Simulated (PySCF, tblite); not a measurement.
# C3H9OP: protonation, NMR shifts, electronic excitations

Aim: compute the protonation, NMR shifts, electronic excitations of C3H9OP (`CP(C)(C)=O`).

Computed with tblite 0.8.0 and PySCF 2.14.0 and routines of our own; the level stands in each step. Atoms count from 0.

### 1 The system as given

14 atoms, charge 0, multiplicity 1; geometry from: start built from the parent or by distance geometry.

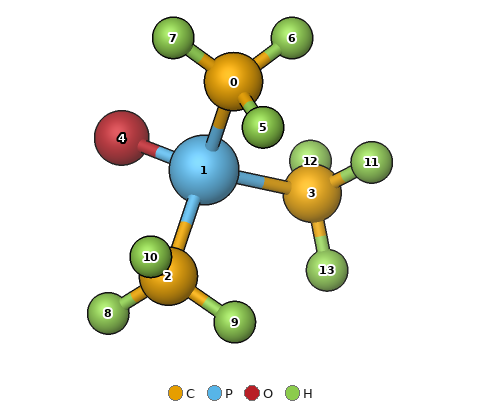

The starting geometry (carbon amber, phosphorus blue, oxygen red, hydrogen green).

### 2 Geometry optimisation with GFN2-xTB

What the job is given:

```
{"job": {"kind": "relax", "xc": "GFN2-xTB", "basis": "xTB"}, "charge": 0, "multiplicity": 1}
C      1.608600    -0.162000    -0.486300
P      0.094500    -0.139800     0.534700
C     -1.030600    -1.327000    -0.227500
C     -0.597000     1.520800     0.418800
O      0.356700    -0.559800     1.985500
H      1.202600    -0.369900    -1.522000
H      1.997100     0.885000    -0.431200
H      2.346900    -0.890900    -0.164100
H     -1.596500    -1.912700     0.506000
H     -1.706100    -0.706100    -0.887700
H     -0.455800    -1.993400    -0.894600
H     -0.092800     2.037300    -0.400000
H     -0.459000     2.110900     1.362100
H     -1.670000     1.506600     0.162100
```

The run is started by

```console
$ OMP_NUM_THREADS=1 python redox_run.py task.json out
```

One launch serves the whole session: the jobs run in the order shown.

What it wrote:

```text
step      E/eV     max force
  0    -479.63074    5.010
  1    -479.86172    3.464
  2    -479.95185    0.677
  3    -479.97586    0.518
  4    -480.00965    0.238
  5    -480.01400    0.191
  6    -480.01828    0.199
  7    -480.02199    0.249
  8    -480.02837    0.219
  9    -480.03351    0.178
 10    -480.03786    0.167
 11    -480.04097    0.155
 12    -480.04430    0.153
 13    -480.04832    0.162
 14    -480.05265    0.196
 15    -480.05709    0.225
 16    -480.06155    0.255
 17    -480.06532    0.172
 18    -480.06777    0.102
 19    -480.06935    0.095
 20    -480.07083    0.120
 21    -480.07252    0.119
 22    -480.07445    0.116
 23    -480.07680    0.118
 24    -480.08025    0.157
 25    -480.08573    0.235
 26    -480.09317    0.326
 27    -480.10202    0.294
 28    -480.11059    0.204
 29    -480.11579    0.239
 30    -480.11990    0.334
 31    -480.12673    0.181
 32    -480.13310    0.122
 33    -480.13879    0.222
 34    -480.14401    0.280
 35    -480.15111    0.192
 36    -480.15814    0.127
 37    -480.16102    0.146
 38    -480.15869    0.267
 39    -480.16324    0.110
 40    -480.16427    0.085
 41    -480.16766    0.117
 42    -480.16869    0.090
 43    -480.16943    0.083
 44    -480.16990    0.074
 45    -480.17066    0.073
 46    -480.17136    0.080
 47    -480.17199    0.075
 48    -480.17255    0.084
 49    -480.17336    0.082
 50    -480.17458    0.102
 51    -480.17623    0.125
 52    -480.17762    0.103
 53    -480.17817    0.085
 54    -480.17879    0.038
 55    -480.17899    0.031
 56    -480.17924    0.032
 57    -480.17940    0.033
 58    -480.17964    0.036
 59    -480.17985    0.035
 60    -480.18006    0.035
 61    -480.18028    0.035
 62    -480.18052    0.036
 63    -480.18073    0.028
 64    -480.18087    0.023
 65    -480.18096    0.021
 66    -480.18106    0.026
 67    -480.18125    0.041
 68    -480.18156    0.055
 69    -480.18198    0.061
 70    -480.18240    0.053
 71    -480.18276    0.039
 72    -480.18302    0.036
 73    -480.18322    0.037
 74    -480.18333    0.028
 75    -480.18339    0.023
 76    -480.18346    0.021
 77    -480.18354    0.020
 78    -480.18364    0.016
 79    -480.18370    0.016
 80    -480.18372    0.014
 81    -480.18374    0.014
 82    -480.18377    0.015
 83    -480.18381    0.018
 84    -480.18386    0.021
 85    -480.18391    0.017
 86    -480.18394    0.010
```

Relaxation path: (not every step is listed)

| step | energy from step 0 (eV) | largest force (eV/Å) |
| --- | --- | --- |
| 0 | 0.0000 | 5.0097 |
| 1 | -0.2310 | 3.4636 |
| 2 | -0.3211 | 0.6775 |
| 3 | -0.3451 | 0.5183 |
| 4 | -0.3789 | 0.2379 |
| 5 | -0.3833 | 0.1911 |
| 6 | -0.3875 | 0.1988 |
| 7 | -0.3913 | 0.2490 |
| 8 | -0.3976 | 0.2195 |
| 15 | -0.4264 | 0.2248 |
| 22 | -0.4437 | 0.1160 |
| 29 | -0.4851 | 0.2387 |
| 36 | -0.5274 | 0.1275 |
| 43 | -0.5387 | 0.0833 |
| 50 | -0.5438 | 0.1020 |
| 57 | -0.5487 | 0.0333 |
| 64 | -0.5501 | 0.0227 |
| 71 | -0.5520 | 0.0391 |
| 78 | -0.5529 | 0.0161 |
| 81 | -0.5530 | 0.0139 |
| 82 | -0.5530 | 0.0148 |
| 83 | -0.5531 | 0.0182 |
| 84 | -0.5531 | 0.0206 |
| 85 | -0.5532 | 0.0166 |
| 86 | -0.5532 | 0.0095 |

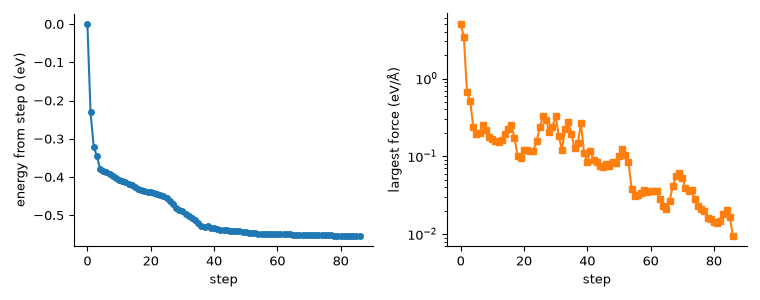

Energy and force, step by step.

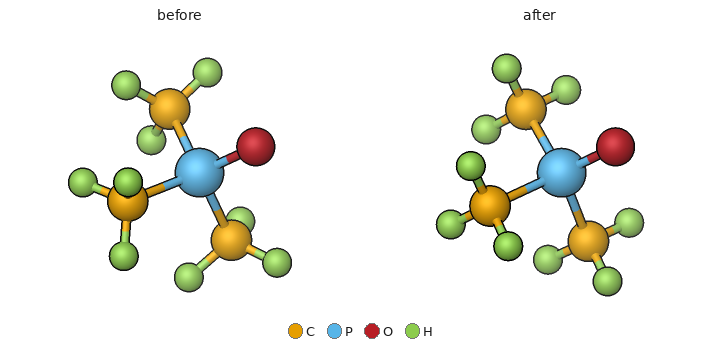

Before and after, at one scale.

Distances of close pairs at the start and the end, largest changes first:

| bond | before (Å) | after (Å) | change (Å) |
| --- | --- | --- | --- |
| P1–O4 | 1.533 | 1.468 | -0.065 |
| C0–H5 | 1.132 | 1.085 | -0.046 |
| C2–H9 | 1.130 | 1.085 | -0.045 |
| C3–H12 | 1.121 | 1.088 | -0.033 |
| P1–C3 | 1.803 | 1.834 | +0.031 |
| C0–H6 | 1.118 | 1.088 | -0.030 |
| P1–C2 | 1.805 | 1.833 | +0.028 |
| C2–H10 | 1.104 | 1.088 | -0.016 |

The next job starts from the end point, and lists it.

### 3 Infrared spectrum with GFN2-xTB

What the job is given:

```
{"job": {"kind": "ir", "xc": "GFN2-xTB", "basis": "xTB"}, "charge": 0, "multiplicity": 1}
C      1.615072    -0.063763    -0.483552
P      0.111560    -0.165635     0.560783
C     -1.012480    -1.310718    -0.325255
C     -0.677087     1.484227     0.426669
O      0.386519    -0.573655     1.944143
H      1.388572     0.239298    -1.500812
H      2.295210     0.651420    -0.024842
H      2.091036    -1.042438    -0.482678
H     -1.945731    -1.360175     0.231918
H     -1.204737    -0.995029    -1.345523
H     -0.554579    -2.297702    -0.320271
H     -0.864175     1.766523    -0.604476
H     -0.017840     2.210369     0.898220
H     -1.612696     1.456332     0.981344
```

What it wrote:

```text
mode    cm-1     km/mol
  1     136.5      0.00
  2     170.6      0.27
  3     173.9      0.26
  4     216.7      0.62
  5     217.3      0.62
  6     263.7      1.21
  7     336.5     17.63
  8     336.8     17.69
  9     656.8      1.34
 10     728.3      0.00
 11     737.9     17.18
 12     738.5     16.84
 13     826.0     30.94
 14     826.4     30.81
 15     884.7    176.00
 16     885.1    175.99
 17     894.9     54.28
 18    1259.7    260.96
 19    1311.8     15.43
 20    1312.1     15.32
 21    1322.0     70.14
 22    1419.1      0.00
 23    1430.5      0.74
 24    1430.8      0.79
 25    1437.9      2.43
 26    1438.2      2.51
 27    1449.2      5.56
 28    3007.8      0.34
 29    3010.5      2.15
 30    3012.3      1.41
 31    3013.2      3.49
 32    3016.1     14.32
 33    3017.3     17.53
 34    3037.0      0.29
 35    3038.2      0.87
 36    3044.9     46.60
ZPE 299.303  H(298)-E 322.325  G(298)-E 220.719 kJ/mol  S 340.79 J/(mol K)
```

Which atoms move in the most intense modes:

| cm⁻¹ | km/mol | atoms |
| --- | --- | --- |
| 826 | 30.9 | H9 19 %, C2 13 %, H8 13 % |
| 826 | 30.8 | H5 18 %, C0 13 %, H6 12 %, H11 10 % |
| 885 | 176.0 | P1 20 %, H8 18 %, H10 14 %, H13 14 % |
| 885 | 176.0 | P1 20 %, H6 18 %, H7 16 %, C0 11 % |
| 895 | 54.3 | H5 15 %, H11 15 %, H9 14 % |
| 1260 | 261.0 | O4 53 %, P1 33 % |
| 1322 | 70.1 |  |
| 3045 | 46.6 | H9 40 %, H11 25 %, H5 24 % |

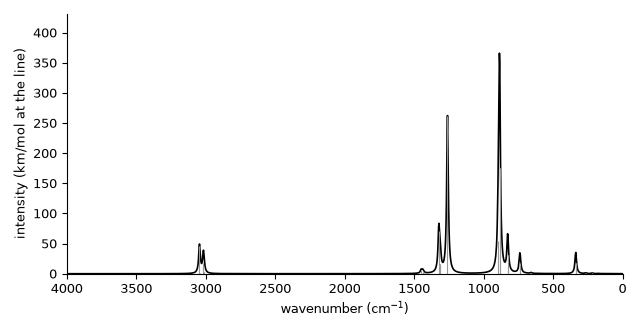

The infrared spectrum from these modes, unscaled. Lines are broadened to a width of 14 cm⁻¹ (Lorentzian).

### 4 Optimising the geometry at PBE0-D3(BJ)/def2-SVP

The job, as its differences from that of step 3:

```diff
@@ -1,2 +1,2 @@
-{"job": {"kind": "ir", "xc": "GFN2-xTB", "basis": "xTB"}, "charge": 0, "multiplicity": 1}
+{"job": {"xc": "PBE0", "basis": "def2-SVP", "d3": "d3bj", "grid": 1, "kind": "geom"}, "charge": 0, "multiplicity": 1}
 C      1.615072    -0.063763    -0.483552
```

What it wrote:

```text
step   0  E = -535.74629513  max force = 0.035493
step   1  E = -535.74844006  max force = 0.002553
step   2  E = -535.74847460  max force = 0.000721
step   3  E = -535.74848156  max force = 0.000297
optimisation converged
```

It took 18 s on 1 thread of Arm Neoverse V2, shared host.

Along the way:

| step | energy from step 0 (eV) | largest force component (eV/Å) |
| --- | --- | --- |
| 0 | 0.0000 | 1.8251 |
| 1 | -0.0584 | 0.1313 |
| 2 | -0.0593 | 0.0371 |
| 3 | -0.0595 | 0.0153 |

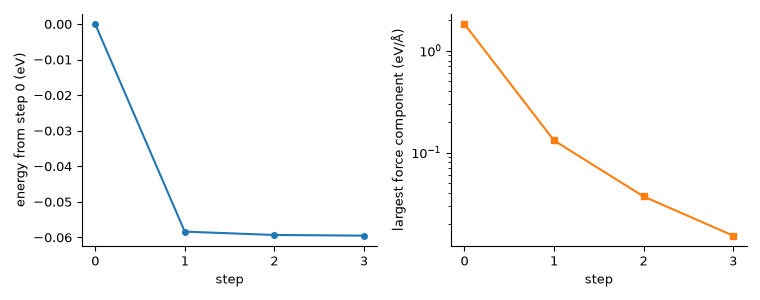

Energy and largest force along the relaxation.

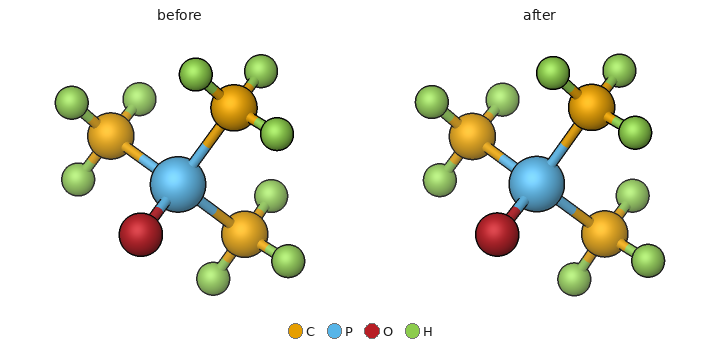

Before and after, at one scale.

Distances of close pairs at the start and the end, largest changes first:

| bond | before (Å) | after (Å) | change (Å) |
| --- | --- | --- | --- |
| P1–O4 | 1.468 | 1.496 | +0.028 |
| C2–H9 | 1.085 | 1.100 | +0.015 |
| C3–H11 | 1.085 | 1.100 | +0.014 |
| C0–P1 | 1.833 | 1.819 | -0.014 |
| C0–H5 | 1.085 | 1.100 | +0.014 |
| P1–C3 | 1.834 | 1.819 | -0.014 |
| P1–C2 | 1.833 | 1.819 | -0.014 |
| C2–H8 | 1.088 | 1.100 | +0.012 |

The next job starts from the end point, and lists it.

| at the end point | value |
| --- | --- |
| point group (found at 0.08 Å tolerance) | C3v |
| rotational constants (GHz, main isotopes) | 3.714, 3.711, 3.561 |
| dipole moment (D) | 4.13 |

### 5 Harmonic vibrations (C₃H₉OP): PBE0-D3(BJ)/def2-SVP

What the job is given:

```
{"job": {"xc": "PBE0", "basis": "def2-SVP", "d3": "d3bj", "grid": 2, "kind": "hessian"}, "charge": 0, "multiplicity": 1}
C      1.594185    -0.021337    -0.499766
P      0.126082    -0.172056     0.563639
C     -0.976215    -1.314560    -0.325104
C     -0.698204     1.445966     0.450443
O      0.437204    -0.596155     1.964450
H      1.343994     0.291144    -1.524010
H      2.278570     0.710930    -0.047511
H      2.104588    -0.994980    -0.526045
H     -1.923750    -1.387070     0.228217
H     -1.176502    -0.988441    -1.356145
H     -0.510422    -2.310526    -0.337462
H     -0.907782     1.738620    -0.588760
H     -0.051474     2.200152     0.921720
H     -1.639501     1.400548     1.017039
```

What it wrote:

```text
coarse grid: 11552 points
cycle   1  E = -535.4969197540  dE =  4.910e-01  |g| = 9.206e-01  |ddm| = 3.642e+00
cycle   2  E = -534.8620506277  dE =  6.349e-01  |g| = 1.946e+00  |ddm| = 5.219e+00
cycle   3  E = -535.6657675115  dE = -8.037e-01  |g| = 2.221e-01  |ddm| = 4.332e+00
cycle   4  E = -535.6771970145  dE = -1.143e-02  |g| = 7.451e-02  |ddm| = 2.950e-01
cycle   5  E = -535.6785941886  dE = -1.397e-03  |g| = 3.958e-03  |ddm| = 6.781e-02
cycle   6  E = -535.6785981475  dE = -3.959e-06  |g| = 1.144e-03  |ddm| = 8.851e-03
final grid: 105112 points
cycle   7  E = -535.7485129477  dE = -1.889e-05  |g| = 9.895e-03  |ddm| = 2.829e-02
cycle   8  E = -535.7484825480  dE =  3.040e-05  |g| = 1.556e-02  |ddm| = 2.657e-02
cycle   9  E = -535.7485343011  dE = -5.175e-05  |g| = 2.596e-03  |ddm| = 1.959e-02
cycle  10  E = -535.7485357057  dE = -1.405e-06  |g| = 1.058e-04  |ddm| = 3.071e-03
cycle  11  E = -535.7485357087  dE = -2.990e-09  |g| = 3.900e-05  |ddm| = 1.931e-04
cycle  12  E = -535.7485357091  dE = -4.025e-10  |g| = 8.566e-06  |ddm| = 6.321e-05
cycle  13  E = -535.7485357091  dE = -1.592e-11  |g| = 1.780e-06  |ddm| = 1.605e-05
converged SCF energy = -535.7485357091

mode    cm-1
  1     155.3
  2     194.6
  3     195.1
  4     234.0
  5     234.4
  6     283.7
  7     340.4
  8     340.4
  9     654.8
 10     723.6
 11     724.2
 12     757.5
 13     844.2
 14     845.0
 15     933.7
 16     942.6
 17     942.8
 18    1254.7
 19    1289.3
 20    1289.3
 21    1312.6
 22    1411.6
 23    1424.1
 24    1424.2
 25    1429.3
 26    1429.4
 27    1447.4
 28    3065.7
 29    3065.8
 30    3068.3
 31    3182.1
 32    3182.5
 33    3184.1
 34    3184.7
 35    3184.7
 36    3186.3
ZPE 307.216  H(298)-E 329.643  G(298)-E 229.505 kJ/mol  S 335.86 J/(mol K)
```

Run time: 4.1 min. Hardware: 1 thread of Arm Neoverse V2, shared host; peak memory 1.7 GiB.

Zero-point energy 307.22 kJ/mol (xTB gave 299.30).

### 6 Single point (C₃H₉OP): wB97X-D3(BJ)/def2-TZVP

Geometry: PBE0-D3(BJ)/def2-SVP.

The job, as its differences from that of step 5:

```diff
@@ -1,2 +1,2 @@
-{"job": {"xc": "PBE0", "basis": "def2-SVP", "d3": "d3bj", "grid": 2, "kind": "hessian"}, "charge": 0, "multiplicity": 1}
+{"job": {"kind": "sp", "xc": "wB97X", "basis": "def2-TZVP", "d3": "d3bj", "grid": 2}, "charge": 0, "multiplicity": 1}
 C      1.594185    -0.021337    -0.499766
```

What it wrote:

```text
coarse grid: 11552 points
cycle   1  E = -536.4072607288  dE =  6.506e-01  |g| = 9.103e-01  |ddm| = 2.624e+00
cycle   2  E = -536.2560781717  dE =  1.512e-01  |g| = 1.324e+00  |ddm| = 2.130e+00
cycle   3  E = -536.5756118053  dE = -3.195e-01  |g| = 6.100e-02  |ddm| = 1.480e+00
cycle   4  E = -536.5765099026  dE = -8.981e-04  |g| = 2.883e-02  |ddm| = 6.906e-02
cycle   5  E = -536.5767101368  dE = -2.002e-04  |g| = 3.852e-03  |ddm| = 2.359e-02
cycle   6  E = -536.5767159416  dE = -5.805e-06  |g| = 7.928e-04  |ddm| = 6.354e-03
final grid: 105112 points
cycle   7  E = -536.5706074283  dE = -4.064e-05  |g| = 4.451e-03  |ddm| = 3.241e-02
cycle   8  E = -536.5706071998  dE =  2.285e-07  |g| = 4.805e-03  |ddm| = 5.751e-03
cycle   9  E = -536.5706111891  dE = -3.989e-06  |g| = 6.955e-04  |ddm| = 3.551e-03
cycle  10  E = -536.5706112700  dE = -8.092e-08  |g| = 1.858e-04  |ddm| = 5.357e-04
cycle  11  E = -536.5706112779  dE = -7.933e-09  |g| = 1.940e-05  |ddm| = 1.970e-04
converged SCF energy = -536.5706112779
```

It took 11 s on 1 thread of Arm Neoverse V2, shared host; peak memory 0.73 GiB.

### 7 Geometry optimisation with GFN2-xTB

This step treats C₃H₁₀OP+, `C[P+](C)(C)O`.

What the job is given:

```
{"job": {"kind": "relax", "xc": "GFN2-xTB", "basis": "xTB"}, "charge": 1, "multiplicity": 1}
C      1.610400    -0.027500    -0.505000
P      0.115400    -0.163400     0.540600
C     -0.958800    -1.322200    -0.321900
C     -0.700700     1.460600     0.429800
O      0.434000    -0.600000     1.975800
H      1.333000     0.289400    -1.532800
H      2.279000     0.716800    -0.058500
H      2.116000    -0.986000    -0.521000
H     -1.914700    -1.393900     0.227000
H     -1.185900    -0.991100    -1.350800
H     -0.517300    -2.314500    -0.344300
H     -0.916200     1.731900    -0.588900
H     -0.062600     2.202500     0.938300
H     -1.632100     1.398600     1.008200
H      0.720500    -0.792800     2.886900
```

What it wrote:

```text
step      E/eV     max force
  0    -481.94594    2.012
  1    -482.02630    1.509
  2    -482.06152    0.642
  3    -482.10665    0.857
  4    -482.14560    0.834
  5    -482.18232    1.061
  6    -482.25390    1.436
  7    -482.29461    1.867
  8    -482.38087    0.735
  9    -482.42184    0.636
 10    -482.44712    0.343
 11    -482.45850    0.356
 12    -482.46780    0.335
 13    -482.47698    0.369
 14    -482.49061    0.402
 15    -482.50580    0.395
 16    -482.51884    0.238
 17    -482.52544    0.195
 18    -482.52882    0.204
 19    -482.53305    0.217
 20    -482.53844    0.194
 21    -482.54321    0.164
 22    -482.54621    0.217
 23    -482.54794    0.157
 24    -482.54932    0.100
 25    -482.55023    0.066
 26    -482.55060    0.037
 27    -482.55072    0.037
 28    -482.55084    0.037
 29    -482.55102    0.035
 30    -482.55121    0.034
 31    -482.55138    0.031
 32    -482.55152    0.026
 33    -482.55168    0.038
 34    -482.55186    0.039
 35    -482.55199    0.027
 36    -482.55204    0.016
 37    -482.55207    0.015
 38    -482.55210    0.017
 39    -482.55215    0.021
 40    -482.55220    0.017
 41    -482.55224    0.013
 42    -482.55225    0.011
 43    -482.55227    0.012
 44    -482.55229    0.011
 45    -482.55231    0.010
```

Relaxation path: (not every step is listed)

| step | energy from step 0 (eV) | largest force (eV/Å) |
| --- | --- | --- |
| 0 | 0.0000 | 2.0123 |
| 1 | -0.0804 | 1.5088 |
| 2 | -0.1156 | 0.6424 |
| 3 | -0.1607 | 0.8569 |
| 4 | -0.1997 | 0.8344 |
| 5 | -0.2364 | 1.0608 |
| 6 | -0.3080 | 1.4361 |
| 7 | -0.3487 | 1.8672 |
| 8 | -0.4349 | 0.7346 |
| 11 | -0.5126 | 0.3563 |
| 14 | -0.5447 | 0.4016 |
| 17 | -0.5795 | 0.1955 |
| 20 | -0.5925 | 0.1940 |
| 23 | -0.6020 | 0.1570 |
| 26 | -0.6047 | 0.0365 |
| 29 | -0.6051 | 0.0349 |
| 32 | -0.6056 | 0.0260 |
| 35 | -0.6060 | 0.0267 |
| 38 | -0.6062 | 0.0166 |
| 40 | -0.6063 | 0.0168 |
| 41 | -0.6063 | 0.0132 |
| 42 | -0.6063 | 0.0107 |
| 43 | -0.6063 | 0.0120 |
| 44 | -0.6064 | 0.0112 |
| 45 | -0.6064 | 0.0099 |

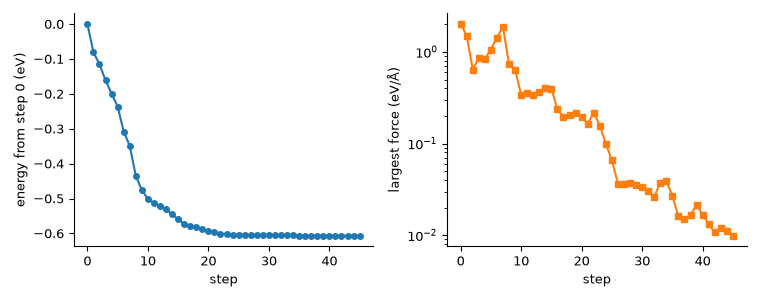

Energy and largest force along the relaxation.

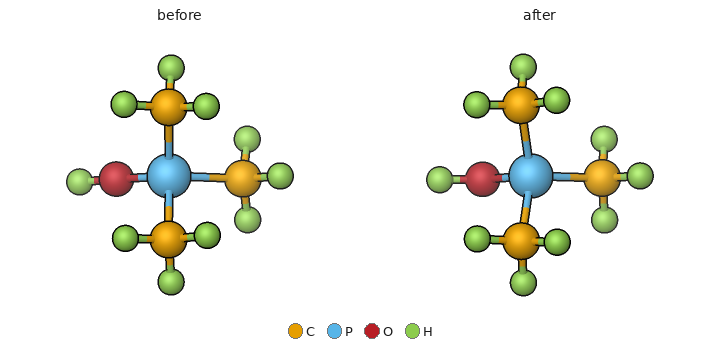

Before and after, at one scale.

Close pairs (by a distance rule), those that changed most:

| bond | before (Å) | after (Å) | change (Å) |
| --- | --- | --- | --- |
| P1–O4 | 1.534 | 1.574 | +0.041 |
| C0–H5 | 1.111 | 1.087 | -0.024 |
| C0–P1 | 1.829 | 1.811 | -0.019 |
| C2–H9 | 1.104 | 1.087 | -0.017 |
| C2–H8 | 1.105 | 1.089 | -0.016 |
| C3–H12 | 1.103 | 1.089 | -0.014 |
| O4–H14 | 0.974 | 0.963 | -0.011 |
| P1–C3 | 1.821 | 1.810 | -0.011 |

The next job starts from the end point, and lists it.

### 8 Harmonic vibrations with GFN2-xTB

What the job is given:

```
{"job": {"kind": "ir", "xc": "GFN2-xTB", "basis": "xTB"}, "charge": 1, "multiplicity": 1}
C      1.662108    -0.056853    -0.445940
P      0.065559    -0.164091     0.401389
C     -1.027183    -1.377169    -0.353072
C     -0.714302     1.464214     0.532239
O      0.283548    -0.753418     1.844785
H      1.518846     0.249176    -1.478723
H      2.303887     0.670968     0.049880
H      2.144251    -1.033619    -0.425170
H     -1.943306    -1.442756     0.232088
H     -1.265070    -1.089523    -1.374179
H     -0.537032    -2.349597    -0.350644
H     -0.957569     1.842400    -0.456716
H     -0.042532     2.168071     1.021869
H     -1.629011     1.377568     1.116967
H      0.857712    -0.296836     2.468495
```

What it wrote:

```text
mode    cm-1     km/mol
  1     123.5      2.54
  2     152.5      3.39
  3     166.9      0.30
  4     204.1      6.11
  5     209.9      0.33
  6     249.1      0.08
  7     281.4    148.07
  8     307.0     10.73
  9     308.5     31.91
 10     664.7      0.35
 11     777.2      1.00
 12     781.5      1.32
 13     790.3      1.27
 14     801.8     75.28
 15     846.4     24.02
 16     859.3      2.20
 17     881.3     44.91
 18     921.5    165.65
 19     946.0    233.84
 20     959.4    317.58
 21    1318.4     39.32
 22    1325.7     35.00
 23    1326.2     52.12
 24    1383.9      4.67
 25    1389.1      3.91
 26    1394.5      0.18
 27    1402.3      7.10
 28    1405.5     36.91
 29    1408.3     16.62
 30    3001.0      1.37
 31    3004.5      0.07
 32    3007.2      2.63
 33    3009.1      2.92
 34    3011.6      6.08
 35    3013.4      5.87
 36    3030.0      0.84
 37    3039.0      2.41
 38    3042.9      2.35
 39    3496.1     93.66
ZPE 324.431  H(298)-E 349.190  G(298)-E 241.499 kJ/mol  S 361.20 J/(mol K)
```

The strongest bands and the atoms that carry them (share of the mass-weighted mode):

| cm⁻¹ | km/mol | atoms |
| --- | --- | --- |
| 281 | 148.1 | H14 85 % |
| 802 | 75.3 | H14 47 % |
| 881 | 44.9 | H14 17 %, H7 15 %, H13 14 %, O4 11 % |
| 922 | 165.7 | P1 22 %, H8 17 %, H10 17 %, C2 10 % |
| 946 | 233.8 | P1 26 %, H14 18 %, H6 12 %, H12 11 % |
| 959 | 317.6 | P1 37 %, O4 21 % |
| 1326 | 52.1 | H7 19 %, H5 18 %, H6 17 %, C0 13 % |
| 3496 | 93.7 | H14 94 % |

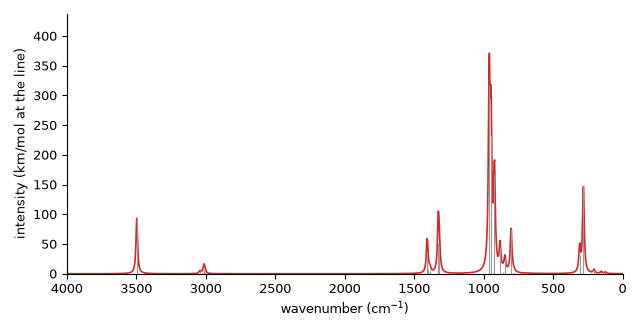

The infrared spectrum from these modes, unscaled. Lines are broadened to a width of 14 cm⁻¹ (Lorentzian).

[end of part 1 of 3]
